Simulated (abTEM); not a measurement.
# TiS: tilting the beam through the 002 reflection

TiS in the hexagonal space group P6₃/mmc, with a = 3.268 Å and c = 6.440 Å. A beam of 100 keV electrons is tilted in steps through the Bragg condition of 002 (1.0 on the axis, a tilt of 5.75 mrad), in a multislice simulation (abTEM) with the atoms at rest. It is also turned 37 mrad off the zone axis [210], so that at the Bragg condition 80 % or more of the intensity stays in the row of reflections through the direct beam and 002.

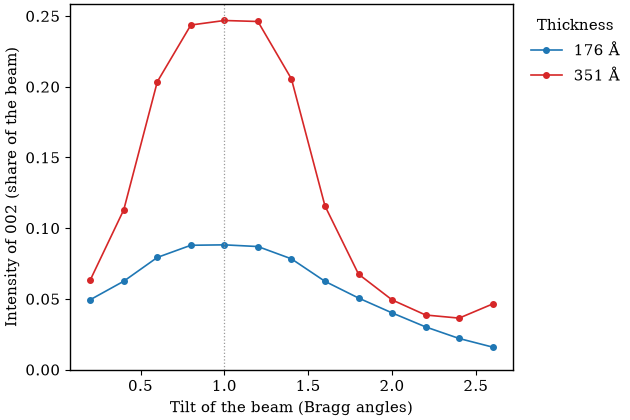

Behind 176 Å the curve is a single broad hump of 8.8 %. Behind 351 Å the highest value shown is 25 %, at 0.8, 1.0 and 1.2 Bragg angles. The potential includes the change by bonding. With free atoms alone the curve for 351 Å would differ by up to 8 % of its highest value; such differences let electron diffraction measure bonding. Whether TiS takes this structure at room conditions isn't tested here.

Run time: 62 s on 1 thread of Arm Neoverse N1, shared host (abTEM, rocking curves, TiS).
